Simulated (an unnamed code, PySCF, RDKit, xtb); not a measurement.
# C2H8NSb: a search for the lowest isomer

Only the formula C2H8NSb is given. Aim: find the structure of lowest free energy at 298.15 K, then its properties.

The funnel: GFN2-xTB relaxations, single points with a density functional, relaxations at B3LYP-D3(BJ)/def2-SVP, harmonic vibrations, and a last energy at a higher level. All values are calculated.

6 further runs of the same task are left out: 6 set aside as unsound or not needed.

## (1) Possible bonding patterns

A program enumerates the bonding patterns with one Lewis structure each (two rings at most, one unusual centre or charged pair), with their diastereomers. O–O, O–halogen and N–halogen bonds and N–N–N chains are not drawn. That gives 33 candidates.

c022 [CH3][SbH][CH2]N; c055 [CH2-][SbH2+][CH2]N; c189 [CH3][Sb]([CH3])[NH2]; c222 C[CH2][SbH2+][NH-]; c249 [CH2-][SbH2+][NH]C; c265 [NH3+][CH-][CH2][SbH2]; c299 C[CH-][SbH2+][NH2]; c323 CC[N-][SbH3+]; c336 C[NH+](C)[SbH-]; c354 C[N](C)[SbH2]; c366 NC[CH-][SbH3+]; c379 C[CH-][NH2+][SbH2]; c381 C[NH2+][Sb-][CH3]; c448 [CH2-][NH2+][SbH][CH3]; c480 C[C-]([NH3+])[SbH2]; c518 CC[NH2+][SbH-]; c521 [CH2-][N@H+](C)[SbH2]; c587 C[N-][SbH2+][CH3]; c589 CN[CH2][SbH2]; c669 CN[CH-][SbH3+]; c674 C[NH2+][CH-][SbH2]; c692 C[C@H](N)[SbH2]; c722 NC[CH2][SbH2]; c772 [CH3][SbH2+][CH-]N; c804 C[CH2][Sb-][NH3+]; c808 CC[NH][SbH2]; c811 C[NH][SbH][CH3]; c857 [CH2]=[Sb@H]([CH3])[NH2]; c882 C[CH2][SbH][NH2]; c912 [CH3][SbH]([CH3])=[NH]; c921 [CH2-][NH2+][CH2][SbH2]; c964 C[C-](N)[SbH3+]; c993 [CH3][SbH][CH-][NH3+].

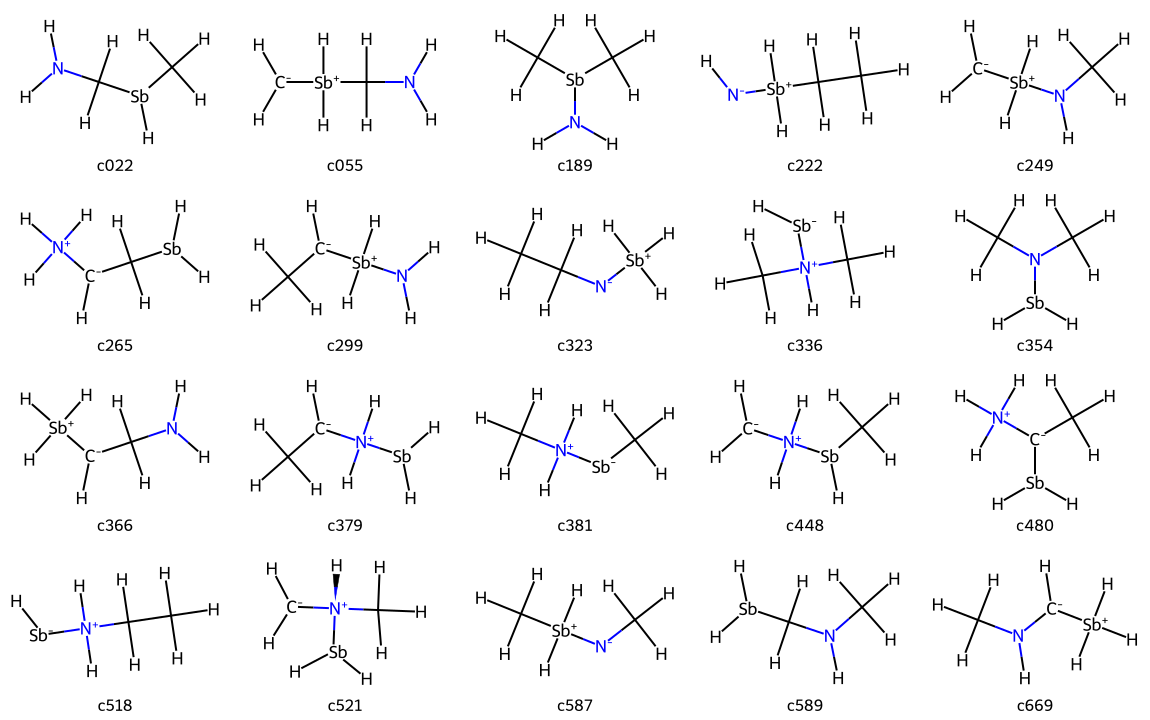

Structural formulas of the candidates (the first 20).

Candidates are built by distance geometry, with a force field where one applies, in up to four conformers (letters a to d).

## (2) First filter: tight binding

All 66 starts are relaxed the same way. One of them, c379b (enumerated, embedded by distance geometry and UFF), in full:

File start.xyz:

```xyz
12
c379b
C     -1.645335    -1.582578    -1.301251
C     -1.971579    -0.314503    -0.423356
N     -0.815309     0.161791     0.273776
Sb    -0.368739    -1.001371     1.924204
H     -2.563393    -1.870181    -1.867913
H     -1.356880    -2.422868    -0.653278
H     -0.830023    -1.331991    -2.004265
H     -2.838516    -0.561576     0.235388
H     -1.056810     1.162415     0.590652
H     -0.016350     0.238907    -0.381166
H      1.042065     0.048679     2.303881
H      0.681282    -2.068314     0.944709
```

Started as:

```sh
$ xtb start.xyz --gfn 2 --opt
```

Output (excerpt; [...] marks lines left out):

```text
* xtb version 6.7.1
[...]
          :  # basis functions                  30          :
[...]
          :  # electrons                        26          :
[...]
          :  Hamiltonian                  GFN2-xTB          :
[...]
          :  net charge                          0          :
          :  unpaired electrons                  0          :
[...]
   *** convergence criteria satisfied after 19 iterations ***
[...]
   *** GEOMETRY OPTIMIZATION CONVERGED AFTER 27 ITERATIONS ***
[...]
   *** convergence criteria satisfied after 3 iterations ***
[...]
         ::                     SUMMARY                     ::
         :::::::::::::::::::::::::::::::::::::::::::::::::::::
         :: total energy             -13.399476071872 Eh    ::
         :: gradient norm              0.000458382039 Eh/a0 ::
         :: HOMO-LUMO gap              1.230576459345 eV    ::
         ::.................................................::
         :: SCC energy               -13.544236603454 Eh    ::
         :: -> isotropic ES            0.013608406248 Eh    ::
         :: -> anisotropic ES          0.003797127637 Eh    ::
         :: -> anisotropic XC          0.006876671436 Eh    ::
         :: -> dispersion             -0.007599028607 Eh    ::
         :: repulsion energy           0.144760531582 Eh    ::
         :: add. restraining           0.000000000000 Eh    ::
         :: total charge               0.000000000000 e     ::
         :::::::::::::::::::::::::::::::::::::::::::::::::::::
[...]
        13        2.0000           -0.2951367              -8.0311 (HOMO)
        14                         -0.2499139              -6.8005 (LUMO)
[...]
          | TOTAL ENERGY              -13.399476071872 Eh   |
          | GRADIENT NORM               0.000458382039 Eh/α |
          | HOMO-LUMO GAP               1.230576459345 eV   |
           -------------------------------------------------
[...]
```

## (3) The minima found

66 of the 66 relaxations converged; 1 ended on a minimum already found. 65 distinct structures remain, the lowest 22 here:

```csv
label,start,SMILES after,spin,energy (kcal/mol),note
c354a,drawn,C[N](C)[SbH2],singlet,0.0,
c808b,drawn,CC[NH][SbH2],singlet,0.0,
c808a,drawn,CC[NH][SbH2],singlet,0.1,
c189a,drawn,[CH3][Sb]([CH3])[NH2],singlet,1.2,
c882b,drawn,C[CH2][SbH][NH2],singlet,1.2,
c882a,drawn,C[CH2][SbH][NH2],singlet,1.3,
c882c,drawn,C[CH2][SbH][NH2],singlet,1.6,
c811b,drawn,C[NH][SbH][CH3],singlet,2.5,
c811a,drawn,C[NH][SbH][CH3],singlet,2.6,
c811c,drawn,C[NH][SbH][CH3],singlet,2.7,
c336a,drawn,[CH3][NH]([CH3])[SbH] ‡,singlet,10.4,
c692a,drawn,C[C@H](N)[SbH2],singlet,11.7,
c589c,drawn,CN[CH2][SbH2],singlet,12.0,
c518a,drawn,[CH3][CH2][NH2][SbH] ‡,singlet,12.4,
c589b,drawn,CN[CH2][SbH2],singlet,13.3,
c589a,drawn,CN[CH2][SbH2],singlet,13.5,
c722c,drawn,NC[CH2][SbH2],singlet,14.4,
c381a,drawn,[CH3][NH2][Sb][CH3] ‡,singlet,14.6,
c381b,drawn,[CH3][NH2][Sb][CH3] ‡,singlet,14.8,
c804b,drawn,[CH3][CH2][Sb].[NH3] ‡,singlet,15.1,loosely bound
c722a,drawn,NC[CH2][SbH2],singlet,15.3,
c804a,drawn,[CH3][CH2][Sb].[NH3] ‡,singlet,15.4,loosely bound
```

‡ marks the bonded skeleton alone, with all bonds drawn single: no Lewis structure was assigned that passes a check against the bond lengths.

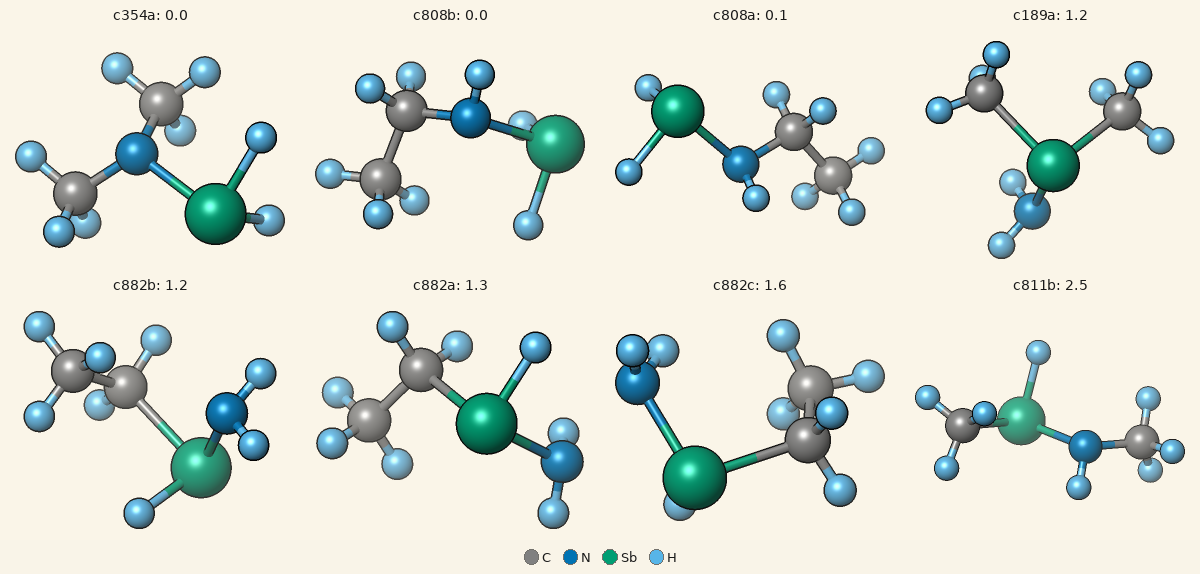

The 8 lowest minima that did not fall apart, with their GFN2-xTB energies in kcal/mol.

## (4) Screening with a density functional

A choice of the minima (the low ones first, few conformers of a pattern, up to a cap) and the lowest that fell apart get a single point at r2SCAN-D4/def2-SVP on the tight-binding geometry, and one at HF/STO-3G for comparison. The lowest singlets are also tried as triplets at the same geometry (label ending in t). Within 40 kcal/mol but not screened, among others: c882c, c811c, c589a, c804b, c722a, c804a, c722b, c022c, c022a, c022b. The first, c354a:

File input.yaml:

```yaml
crystal:
  periodic: [false, false, false]
  atoms:
    - {symbol: C, position_ang: [-1.458175, -0.910227, -2.186138]}
    - {symbol: C, position_ang: [0.117961, 0.183004, -0.777278]}
    - {symbol: "N", position_ang: [-1.277820, -0.071156, -1.025790]}
    - {symbol: Sb, position_ang: [-2.353957, -0.625035, 0.619434]}
    - {symbol: H, position_ang: [-2.519674, -1.107385, -2.332814]}
    - {symbol: H, position_ang: [-0.929064, -1.869700, -2.110508]}
    - {symbol: H, position_ang: [-1.078935, -0.387635, -3.067828]}
    - {symbol: H, position_ang: [0.208290, 0.879639, 0.055045]}
    - {symbol: H, position_ang: [0.681977, -0.729007, -0.534794]}
    - {symbol: H, position_ang: [0.566066, 0.634722, -1.665397]}
    - {symbol: H, position_ang: [-1.080790, -1.493303, 1.398920]}
    - {symbol: H, position_ang: [-1.796425, 0.761809, 1.434392]}
basis:
  gaussian: {orbitals: def2-SVP}
hamiltonian: {xc: {name: r2SCAN}, dispersion: d4}
scf: {lower_state_search: "off"}
```

Started as:

```sh
$ dft run input.yaml --threads 2 --pin off --max-ram 4350MiB --events-out events.jsonl --progress --plain --runs-dir runs
```

Output (excerpt; [...] marks lines left out):

```text
Warning: RAYON_NUM_THREADS=2 ignored (pool sized by the plan → 2); use --threads N
Functional definition: r2SCAN
  name "r2SCAN"
[...]
1268 factors; their error is unknown
[...]
mean field -10228.47627286 eV, -375.8895699173 hartree, gradient 1.0e-5 eV, S^2 0.000000; 0 other end points of the search recorded, 0 dependent functions left out
reference -10228.47628321 eV, -375.8895702976 hartree; 25, 25 occupied and 83, 83 virtual orbitals, 1268 factors
Total energy: -10228.54219541 eV, -375.8919925265 hartree
Checks for a lower state left out: stability, starts, cluster_reference, orbital_swaps, neighbouring_geometries, increment
```

Run time: 3 s. Hardware: 2 threads of Intel Xeon Platinum 8259CL at 2.50GHz (Skylake/Cascade Lake), shared host; peak memory 0.15 GiB.

Relative energies in kcal/mol, each column from its lowest structure that stays in one piece:

```
 label                   SMILES     spin  GFN2-xTB  HF/STO-3G  r2SCAN-D4/def2-SVP
 c189a    [CH3][Sb]([CH3])[NH2]  singlet       1.2        0.0                 0.0
 c882a         C[CH2][SbH][NH2]  singlet       1.3       11.4                 6.2
 c882b         C[CH2][SbH][NH2]  singlet       1.2       12.6                 6.8
 c808b             CC[NH][SbH2]  singlet       0.0       19.5                13.2
 c722c            NC[CH2][SbH2]  singlet      14.4       24.1                13.8
 c811a          C[NH][SbH][CH3]  singlet       2.6       13.7                13.9
 c811b          C[NH][SbH][CH3]  singlet       2.5       13.7                14.1
 c692a          C[C@H](N)[SbH2]  singlet      11.7       25.9                15.1
 c808a             CC[NH][SbH2]  singlet       0.1       19.9                16.2
 c589c            CN[CH2][SbH2]  singlet      12.0       29.3                18.5
 c518a   [CH3][CH2][NH2][SbH] ‡  singlet      12.4       51.8                19.1
 c354a            C[N](C)[SbH2]  singlet       0.0       23.3                19.9
 c589b            CN[CH2][SbH2]  singlet      13.3       27.8                21.9
 c381b    [CH3][NH2][Sb][CH3] ‡  singlet      14.8       46.5                22.7
 c381a    [CH3][NH2][Sb][CH3] ‡  singlet      14.6       46.0                22.7
 c336a  [CH3][NH]([CH3])[SbH] ‡  singlet      10.4       55.0                24.8
c189at    [CH3][Sb]([CH3])[NH2]  triplet         –          –               106.1
c882at         C[CH2][SbH][NH2]  triplet         –          –               110.8
```

‡ marks the bonded skeleton alone, with all bonds drawn single: no Lewis structure was assigned that passes a check against the bond lengths.

Measured from c189a, GFN2-xTB misplaces c354a by 21 kcal/mol against r2SCAN-D4/def2-SVP, so minima dropped on its energies alone could hide the lowest isomer.

[end of part 1 of 3]
